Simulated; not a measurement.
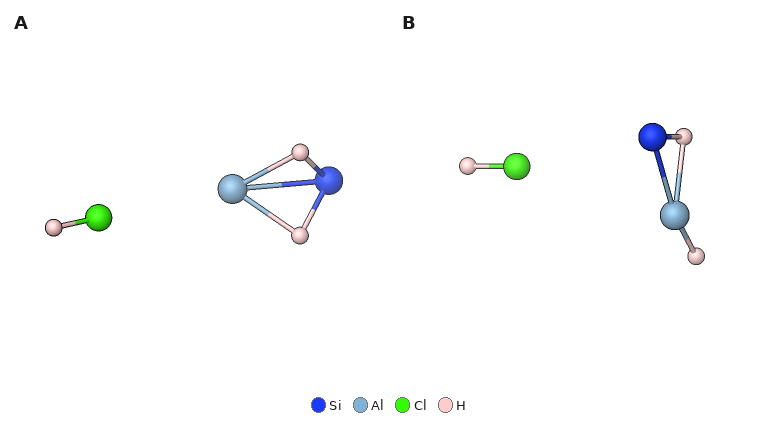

2 stationary structures of one formula. Charge −1, singlet. Geometries: PBE0-D4/def2-TZVPD. Electronic energies: RHF-CCSD(T) (frozen core)/def2-TZVPPD, without zero-point energy. No frequency run is at hand to confirm each as a minimum.

Question: Which is lowest in energy, and by how much?

Answer: A is lowest; B lies 9.7 kcal/mol above it (C1).

Of two timed runs behind this (CCSD(T)/def2-TZVPPD; inputs of 6 atoms), the shorter took 45 s of wall time and the longer 47 s, on 2 threads of Arm Neoverse V1. The hosts were shared, and the program was a development build.
